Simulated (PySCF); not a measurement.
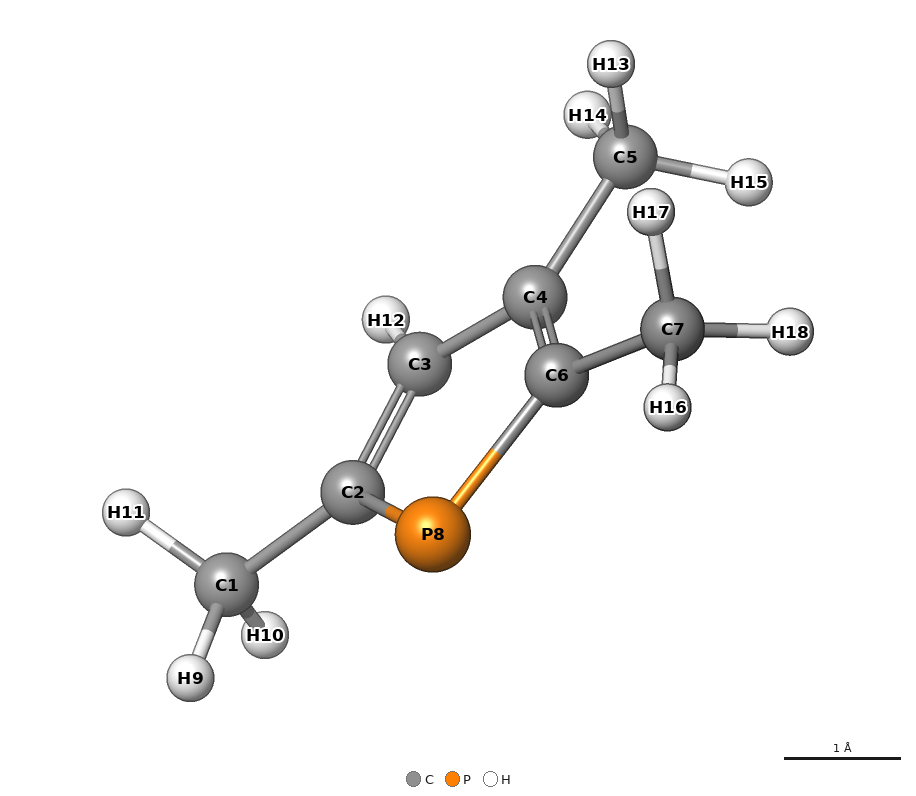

The atoms are numbered. Charge −1, singlet. The geometry was computed by an optimisation with GFN2-xTB. No frequency run is at hand to confirm it as a minimum.

Give the bond lengths. Leave out bonds to hydrogen.

| bond | length (Å) | order |
| --- | --- | --- |
| C1–C2 | 1.501 | single |
| C2–C3 | 1.380 | aromatic |
| C2–P8 | 1.756 | aromatic |
| C3–C4 | 1.402 | aromatic |
| C4–C5 | 1.502 | single |
| C4–C6 | 1.385 | aromatic |
| C6–C7 | 1.500 | single |
| C6–P8 | 1.758 | aromatic |

Run time: the TDDFT CAM-B3LYP/def2-SVPD run behind this (18 atoms in its input) needed 71 s of wall time on one thread of Intel Xeon Platinum 8488C, with a peak memory of 1.2 GiB. The host was shared with other jobs, which can slow a run.
